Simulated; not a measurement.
# 1T-VSe2 under blue phosphorene, AA': dipole of the cell against applied field, fitted and tested on a withheld row

System: 1T-VSe2 under blue phosphorene, AA', 2 Se, 1 V and 2 P in the cell. Cell as run: a = 3.119, b = 3.119, c = 24.365 Å, angles 90.0, 90.0, 120.0°, 5 atoms. From the study “Stack of 1T-VSe2 under blue phosphorene, upper layer turned by 180° in a perpendicular field”.

Method: plane-wave DFT, RPBE+U-D3(BJ), built-in PAW; response to a field along the normal, atoms held. There is no gap over 0.03 eV, with or without the field. Spin-orbit coupling is left out.

The table, with one value held back:

| applied field (V/Å) | dipole of the cell (e·Å) |
| --- | --- |
| -0.2 | -0.0710 |
| -0.1 | -0.0304 |
| 0 | 0.0101 |
| 0.1 | ? |
| 0.2 | 0.0912 |
| 0.35 | 0.1520 |

**Question.** Fit the rows given and predict the dipole of the cell at applied field = 0.1 V/Å.

**Law.** In a weak field the induced dipole is proportional to the field, so the points should lie on a straight line whose intercept is the permanent dipole. In symbols, p = c0 + c1 F, with dipole of the cell in e·Å.

**Fit.** Least squares on 5 rows: the means are 0.05 for F and 0.03038 for the value; the sums about the means are Sxx = 0.2 and Sxy = 0.081085. So c1 = Sxy/Sxx = 0.405425 and c0 = 0.03038 − c1 × 0.05 = 0.010109.

| applied field (V/Å) | computed | fit | computed − fit |
| --- | --- | --- | --- |
| -0.2 | -0.0710 | -0.07098 | -0.00002 |
| -0.1 | -0.0304 | -0.03043 | 0.00003 |
| 0 | 0.0101 | 0.01011 | -0.00001 |
| 0.2 | 0.0912 | 0.09119 | 0.00001 |
| 0.35 | 0.1520 | 0.15201 | -0.00001 |

The slope, 0.405 e Å²/V, is the response of the cell; times 14.40 eV Å it is a polarisability volume α of 5.84 Å³. Over the cell's area of 8.426 Å², 4πα/A = 8.71 Å, which in a slab model is d (1 − 1/ε).

**Prediction.** At applied field = 0.1 V/Å the law predicts 0.05065 e·Å. The computed value is 0.0506 e·Å, within one unit of its last digit of the prediction. The row lies between fitted rows, so this is an interpolation. The miss is of the size of the rounding of the printed values.

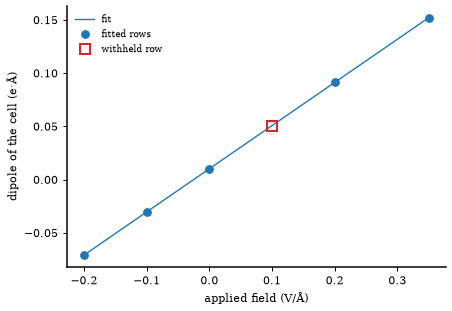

The rows, the fitted law and the withheld row.

Wall times in the study that this comes from, which may hold more runs than are used here (RPBE+U-D3(BJ), spin-polarised, VP2Se2, 5 atoms, k-mesh 18×18×1, cutoff 420 eV), all on 4 threads of Arm Neoverse V2, shared host:

| run | runs | wall time |
| --- | --- | --- |
| SCF, bands and DOS | 2 | 7.7 to 7.8 min each |
| SCF and bands | 4 | 7.4 to 7.8 min each |

[Hosts, paths, dates, database ids (printed as entryN), source tags and the programs' standing remarks are cut or masked in the printed files.]

[Maps of the electrostatic potential energy from the program leave out the sawtooth potential of an applied field or a dipole correction, so their vacuum need not be flat; planar profiles and work functions include it.]
